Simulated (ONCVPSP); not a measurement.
**An ONCV potential for Cu, from input to tests**

Aim: build the potential from the settings below, then test how well it stands in for the atom: other configurations, scattering, ghost states and the plane-wave cutoff that it needs.

The numbers are computed with ONCVPSP 4.0.1.1 (patched build) (LDA (Perdew-Wang 92), scalar-relativistic, spin-unpolarised reference atom).

## (1) Settings

Typed settings, in words:

```json
{"element": "copper (Cu, Z = 29)", "type": "optimised norm-conserving Vanderbilt (ONCV)", "frozen core": "[Ne]", "valence charge": "19", "reference configuration": "3s2 3p6 3d10 (charge +1)", "partial waves": "3s: rc 0.95 bohr, ncon 3, nbas 7, qcut 10 1/bohr, 2 projectors, debl 2.4 Ha; 3p: rc 0.90 bohr, ncon 4, nbas 7, qcut 15.5 1/bohr, 3 projectors, debl 0.5 Ha; 3d: rc 1.10 bohr, ncon 4, nbas 8, qcut 11.2 1/bohr, 2 projectors, debl 3.6 Ha", "local potential": "polynomial inside 0.65 bohr (lpopt 5, dvloc0 -1 Ha)", "core correction": "Teter function fitted to the true core (icmod 2), fcfact 0.55"}
```

The nodes and maxima of the atom's own shells, from an earlier all-electron run, set the scale for the radii.

All-electron outer shells of the reference configuration (LDA (PZ), scalar-relativistic, ld1.x):

| shell | level (eV) | outermost node (bohr) | outermost maximum (bohr) |
| --- | --- | --- | --- |
| 3s | -122.84 | 0.29 | 0.61 |
| 3p | -80.75 | 0.26 | 0.62 |
| 3d | -14.01 | – | 0.60 |
| 4s | -12.16 | 0.89 | 2.11 |
| 4p | -6.63 | 0.97 | 2.74 |

## (2) Generating the potential

Input file Cu.dat:

```
# ATOM AND REFERENCE CONFIGURATION
# atsym  z   nc   nv     iexc    psfile
  Cu 29.00    3    3  -001012      upf
#
#   n    l    f
    1    0    2.00
    2    0    2.00
    2    1    6.00
    3    0    2.00
    3    1    6.00
    3    2   10.00
#
# PSEUDOPOTENTIAL AND OPTIMIZATION
# lmax
    2
#
#   l,   rc,      ep,       ncon, nbas, qcut
    0    0.95    0.00    3    7   10.00
    1    0.90    0.00    4    7   15.50
    2    1.10    0.00    4    8   11.20
#
# LOCAL POTENTIAL
# lloc, lpopt,  rc(5),   dvloc0
    4    5    0.65   -1.00
#
# VANDERBILT-KLEINMAN-BYLANDER PROJECTORs
# l, nproj, debl
    0    2    2.40
    1    3    0.50
    2    2    3.60
#
# MODEL CORE CHARGE
# icmod, fcfact, rcfact
    2    0.55    0.85
#
# LOG DERIVATIVE ANALYSIS
# epsh1, epsh2, depsh
   -6.00    5.00    0.04
#
# OUTPUT GRID
# rlmax, drl
    6.00    0.01
#
# TEST CONFIGURATIONS
# ncnf
    4
# nvcnf
#   n    l    f
    4
    3    0    2.00
    3    1    6.00
    3    2   10.00
    4    0    1.00
#
    3
    3    0    2.00
    3    1    6.00
    3    2    9.00
#
    3
    3    0    2.00
    3    1    6.00
    3    2    8.00
#
    5
    3    0    2.00
    3    1    6.00
    3    2    9.00
    4    0    1.00
    4    1    1.00
#
```

The run is started by

```sh
$ oncvpsp.x < Cu.dat > Cu.out
```

The output, Cu.out (without the consistency checks and plot data):

```text
ONCVPSP  (Optimized Norm-Conservinng Vanderbilt PSeudopotential)
scalar-relativistic version 4.0.1.1, modified

#   n    l    f        energy (Ha)
    1    0    2.00    -3.2493951E+02
    2    0    2.00    -3.9278510E+01
    2    1    6.00    -3.3988691E+01
    3    0    2.00    -4.5141519E+00
    3    1    6.00    -2.9674262E+00
    3    2   10.00    -5.1474213E-01

Reference configufation results
  iterations    31
  all-electron total energy (Ha)   -1.65195377D+03

Begin loop to  construct optimized pseudo wave functions
and semi-local pseudopoentials for all angular momenta

WARNING wellstate: negative energy specified for n= 4 l=  0
WARNING scattering state with energy  0.25000000
WARNING will be used for the first projector

   Wellstate for l =  0  n =  5
     eigenvalue =   0.2500
     asymptotic potential =   0.7500
     half-point radius =  5.0326

Calculating optimized projector #   1

 for l=   0

    Fraction of norm inside rc  0.824238
    Optimizing pswf for qcut=  10.01 a_B^-1,  ecut=  50.05 Ha
    Residual kinetic energy error=  2.24D-04 Ha

    Energy error per electron        Cutoff
         Ha          eV             Ha
         0.01000     0.27211       33.68
         0.00100     0.02721       43.64
         0.00010     0.00272       97.46
         0.00001     0.00027      232.00

Calculating optimized projector #   2

 for l=   0

    Fraction of norm inside rc  0.017264
    Optimizing pswf for qcut=  10.01 a_B^-1,  ecut=  50.05 Ha
    Residual kinetic energy error=  3.80D-05 Ha

    Energy error per electron        Cutoff
         Ha          eV             Ha
         0.01000     0.27211       10.20
         0.00100     0.02721       35.28
         0.00010     0.00272       45.88
         0.00001     0.00027       75.71

WARNING wellstate: negative energy specified for n= 4 l=  1
WARNING scattering state with energy  0.25000000
WARNING will be used for the first projector

   Wellstate for l =  1  n =  5
     eigenvalue =   0.2500
     asymptotic potential =   0.7500
     half-point radius =  6.4827

   Wellstate for l =  1  n =  5
     eigenvalue =   0.7500
     asymptotic potential =   1.2500
     half-point radius =  4.0060

Calculating optimized projector #   1

 for l=   1

    Fraction of norm inside rc  0.729371
    Optimizing pswf for qcut=  15.49 a_B^-1,  ecut= 119.96 Ha
    Residual kinetic energy error=  3.25D-07 Ha

    Energy error per electron        Cutoff
         Ha          eV             Ha
         0.01000     0.27211       34.08
         0.00100     0.02721       60.54
         0.00010     0.00272       86.62
         0.00001     0.00027      101.62

Calculating optimized projector #   2

 for l=   1

    Fraction of norm inside rc  0.016089
    Optimizing pswf for qcut=  15.49 a_B^-1,  ecut= 119.96 Ha
    Residual kinetic energy error=  3.58D-08 Ha

    Energy error per electron        Cutoff
         Ha          eV             Ha
         0.01000     0.27211       21.69
         0.00100     0.02721       32.43
         0.00010     0.00272       43.81
         0.00001     0.00027       85.51

Calculating optimized projector #   3

 for l=   1

    Fraction of norm inside rc  0.024192
    Optimizing pswf for qcut=  15.49 a_B^-1,  ecut= 119.96 Ha
    Residual kinetic energy error=  6.48D-08 Ha

    Energy error per electron        Cutoff
         Ha          eV             Ha
         0.01000     0.27211       24.63
         0.00100     0.02721       34.68
         0.00010     0.00272       63.66
         0.00001     0.00027       90.53

   Wellstate for l =  2  n =  5
     eigenvalue =   3.0853
     asymptotic potential =   3.5853
     half-point radius =  2.5510

Calculating optimized projector #   1

 for l=   2

    Fraction of norm inside rc  0.665052
    Optimizing pswf for qcut=  11.20 a_B^-1,  ecut=  62.68 Ha
    Residual kinetic energy error=  1.45D-03 Ha

    Energy error per electron        Cutoff
         Ha          eV             Ha
         0.01000     0.27211       54.02
         0.00100     0.02721       68.26
         0.00010     0.00272      187.96
         0.00001     0.00027      253.39

Calculating optimized projector #   2

 for l=   2

    Fraction of norm inside rc  0.060597
    Optimizing pswf for qcut=  11.20 a_B^-1,  ecut=  62.68 Ha
    Residual kinetic energy error=  2.13D-03 Ha

    Energy error per electron        Cutoff
         Ha          eV             Ha
         0.01000     0.27211       54.46
         0.00100     0.02721       68.68
         0.00010     0.00272      203.76
         0.00001     0.00027      248.80

Construct Vanderbilt / Kleinmman-Bylander projectors

B matrix Hermiticity error, ll=   0
   1   2   -4.8030E-04

  Orthonormal projector coefficients  2.7323E+01  4.1375E+00

B matrix Hermiticity error, ll=   1
   1   2   -2.7548E-04
   1   3   -4.0288E-04
   2   3   -1.0560E-05

  Orthonormal projector coefficients  2.0135E+01  8.3496E+00  2.0083E+00

B matrix Hermiticity error, ll=   2
   1   2   -3.9030E-04

  Orthonormal projector coefficients -9.5832E+00 -5.7358E+00

Model core correction analysis
  based on d2Exc/dn_idn_j

d2excae - all-electron derivatives

   -4.095355D-02   -3.832032D-02   -2.776847D-02
   -3.832042D-02   -3.682558D-02   -2.729527D-02
   -2.776873D-02   -2.729543D-02   -2.493948D-02

d2excps - pseudofunction derivatives with no core correction

   -4.572465D-02   -4.147740D-02   -3.043177D-02
   -4.147773D-02   -3.958637D-02   -3.045039D-02
   -3.043205D-02   -3.045056D-02   -2.697637D-02

rms 2nd derivative error    3.136985E-03

amplitude prefactor, scale prefactor
   12.4968    1.1622

d2excps - pseudofunction derivatives with core correction

   -3.831489D-02   -3.716347D-02   -2.876061D-02
   -3.716348D-02   -3.660275D-02   -2.916020D-02
   -2.876075D-02   -2.916032D-02   -2.635847D-02

rms 2nd derivative error    1.513891E-03

Pseudoatom total energy -194.100106

Diagnostic tests using Vanderbilt-Kleinman-Bylander pseudopotentials
  1 or more projectors used as specified by nproj input data

   l    rcore       rmatch      e in        delta e   norm test  slope test

   0   0.9503571   0.9792120  -4.5141519   0.0001155   1.0002469   1.0002953
   0   0.9503571   0.9792120   0.2500000   0.0000211   1.0005917   1.0005917

   1   0.9005441   0.9278866  -2.9674262  -0.0000358   1.0002102   1.0002610
   1   0.9005441   0.9278866   0.2500000   0.0000471   1.0004998   1.0004998
   1   0.9005441   0.9278866   0.7500000   0.0000580   1.0005340   1.0005340

   2   1.1036626   1.1371722  -0.5147421  -0.0000053   1.0001262   1.0001282
   2   1.1036626   1.1371722   3.0852579   0.0000783   1.0003658   1.0003658

 Testing for bound ghosts
   n   l    E NL Schr. Eq   E Basis Diag.   E Cutoff

   1   0       -4.514036       -4.514041    209.09

   2   1       -2.967462       -2.966149    373.12

   3   2       -0.514747       -0.501946    282.66

 Testing for highly-localized positive-energy ghosts
       l    <radius>/rc     E Basis Diag.   E Cutoff

       0        0.799137       18.366160    209.09  WARNING - GHOST(+)

Test configuration 0

   n   l     f        eae           eps        diff
   1   0  2.0000 -324.93950587
   2   0  2.0000  -39.27851046
   2   1  6.0000  -33.98869132
   3   0  2.0000   -4.51415194   -4.51403647    1.15D-04
   3   1  6.0000   -2.96742625   -2.96746201   -3.58D-05
   3   2 10.0000   -0.51474213   -0.51474740   -5.27D-06

    Total energies and differences
      AE_ref= -1.65195377D+03  AE_tst= -1.65195377D+03  dif=  0.00D+00
      PS_ref= -1.94100106D+02  PS_tst= -1.94100106D+02  dif= -5.97D-13
      PSP excitation error=  5.97D-13

Test configuration 1

   n   l     f        eae           eps        diff
   1   0  2.0000 -324.61996195
   2   0  2.0000  -38.96871653
   2   1  6.0000  -33.67802090
   3   0  2.0000   -4.19494765   -4.19523675   -2.89D-04
   3   1  6.0000   -2.64713068   -2.64769171   -5.61D-04
   3   2 10.0000   -0.19566612   -0.19560345    6.27D-05
   4   0  1.0000   -0.17853985   -0.17865043   -1.11D-04

    Total energies and differences
      AE_ref= -1.65195377D+03  AE_tst= -1.65226354D+03  dif= -3.10D-01
      PS_ref= -1.94100106D+02  PS_tst= -1.94409915D+02  dif= -3.10D-01
      PSP excitation error=  4.61D-05

Test configuration 2

   n   l     f        eae           eps        diff
   1   0  2.0000 -325.56606652
   2   0  2.0000  -39.91728589
   2   1  6.0000  -34.62600406
   3   0  2.0000   -5.13741963   -5.13750759   -8.80D-05
   3   1  6.0000   -3.58579148   -3.58618263   -3.91D-04
   3   2  9.0000   -1.10195248   -1.10152036    4.32D-04

    Total energies and differences
      AE_ref= -1.65195377D+03  AE_tst= -1.65115671D+03  dif=  7.97D-01
      PS_ref= -1.94100106D+02  PS_tst= -1.93303108D+02  dif=  7.97D-01
      PSP excitation error=  6.89D-05

Test configuration 3

   n   l     f        eae           eps        diff
   1   0  2.0000 -326.33765681
   2   0  2.0000  -40.70874886
   2   1  6.0000  -35.41544802
   3   0  2.0000   -5.88589633   -5.88632537   -4.29D-04
   3   1  6.0000   -4.32660177   -4.32711223   -5.10D-04
   3   2  8.0000   -1.80999410   -1.80694675    3.05D-03

    Total energies and differences
      AE_ref= -1.65195377D+03  AE_tst= -1.64970991D+03  dif=  2.24D+00
      PS_ref= -1.94100106D+02  PS_tst= -1.91857667D+02  dif=  2.24D+00
      PSP excitation error=  1.43D-03

Test configuration 4

   n   l     f        eae           eps        diff
   1   0  2.0000 -324.88816512
   2   0  2.0000  -39.25427274
   2   1  6.0000  -33.96159355
   3   0  2.0000   -4.46515840   -4.46527953   -1.21D-04
   3   1  6.0000   -2.91295545   -2.91362257   -6.67D-04
   3   2  9.0000   -0.43497308   -0.43411017    8.63D-04
   4   0  1.0000   -0.27092624   -0.27109337   -1.67D-04
   4   1  1.0000   -0.08295771   -0.08299164   -3.39D-05

    Total energies and differences
      AE_ref= -1.65195377D+03  AE_tst= -1.65200840D+03  dif= -5.46D-02
      PS_ref= -1.94100106D+02  PS_tst= -1.94155211D+02  dif= -5.51D-02
      PSP excitation error=  4.74D-04
```

It took 6.3 s on 1 thread of Neoverse-N1, shared host.

The projector energies used in the s channel were -4.514, 0.250 Ha; the program set a typed value aside. The projector energies used in the p channel were -2.967, 0.250, 0.750 Ha; the program set a typed value aside.

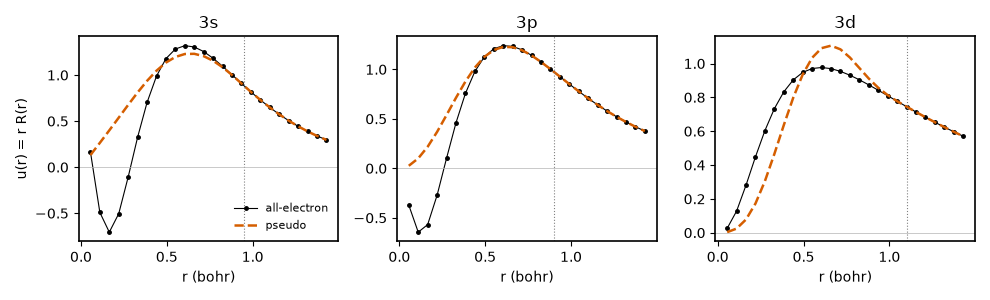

Bound waves of the atom and their pseudo partners (3s, 3p, 3d), with the matching radii dotted. The curves join 26 sampled radii, too few to resolve the innermost nodes.

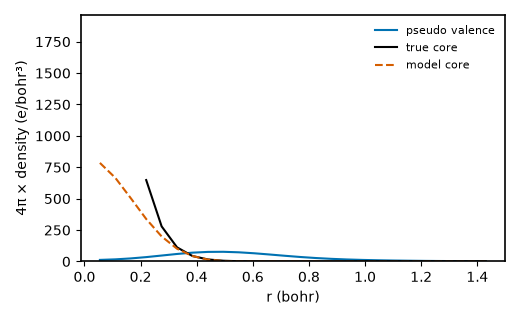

Valence density, true core and model core. The true core is left out near the nucleus, where the program caps it.

## (3) The configuration tests of the same run

Excitation and ionisation energies from 3s2 3p6 3d10, with the error of the potential.

```tsv
valence configuration	charge	ΔE all-electron (eV)	error AE − PS (meV)
3s2 3p6 3d10 4s1	0	-8.429	+1.3
3s2 3p6 3d9	+2	21.689	+1.9
3s2 3p6 3d8	+3	61.059	+39
3s2 3p6 3d9 4s1 4p1	0	-1.487	+13
```

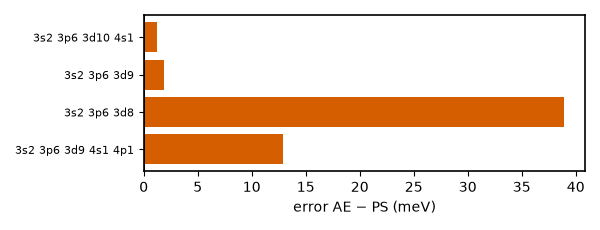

Error of the potential in each test configuration.

## (4) Logarithmic derivatives

Taken from the files of the generation run. The phase is arctan(r·R′/R) of the radial function R, unwrapped, with energies in Ha. A pole is an energy at which the radial function vanishes at the test radius. The pseudo phase is shifted by a multiple of π to meet the all-electron one at the reference energy. Levels narrower than the energy grid can be missing from the poles. The last column is the largest difference on the grid between −0.5 and +0.5 Ha.

```tsv
channel	radius (bohr)	reference (Ha)	poles AE	poles PS	window around the reference with phases within 0.05 rad (Ha)	largest difference near zero (rad)
s	0.96	-4.51	-1.81	-1.81	the whole range	0.000
p	0.91	-2.97	0.63	0.63	the whole range	0.000
d	1.12	-0.51	0.98	0.98	the whole range	0.000
```

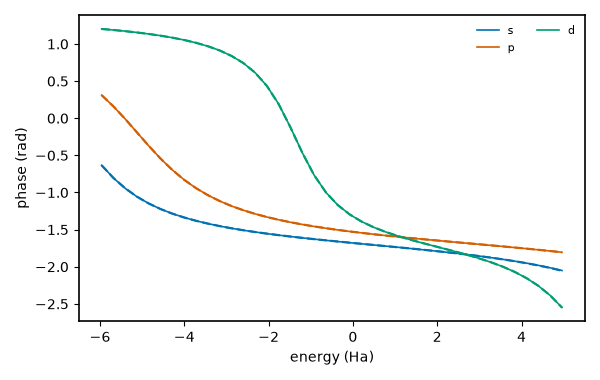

Phases by channel: all-electron solid, pseudo dashed.

## (5) Convergence and ghost test

From the same output: the cutoffs (Ha) at which the residual kinetic energy of the hardest occupied pseudo-wave falls to 1 and 0.1 mHa per electron are 68 Ha and 188 Ha.

The program's own ghost test: no bound ghost flagged; GHOST(+) flagged for s at 499.8 eV.

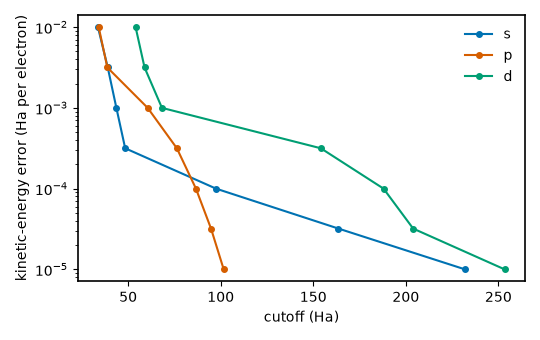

Convergence profile of the first projector's wave in each channel.

## (6) Outcome

```
                                                quantity                                            value
  cutoffs for 1 and 0.1 mHa per electron, occupied waves                                 68 Ha and 188 Ha
                                            bound ghosts                                       none found
                                          GHOST(+) flags                                      s at 500 eV
                            largest test error (AE − PS)                         +39 meV, for 3s2 3p6 3d8
largest phase difference near zero energy, channels read                                        0.000 rad
 rms error of d²Exc/dn², without and with the model core                                3.14 and 1.51 mHa
                 projector energies reset by the program  s: -4.514, 0.250 Ha; p: -2.967, 0.250, 0.750 Ha
```

The worst unpolarised test, 3s2 3p6 3d8, is off by 39 meV on 61.1 eV; by total energies transferability rates as fair. That test lies far up in energy; among those under 40 eV, nearer to bonding, the largest error is 13 meV. The potential is very hard: the looser tolerance needs 68 Ha. The tighter tolerance needs 188 Ha, and converged work needs a cutoff nearer that. The program's ghost test flags no bound state. Near zero energy the phases of the channels with partial waves agree within 0.001 rad. The program also flags highly localised states, GHOST(+) (s). These are tests on the free atom; a crystal test is still owed.
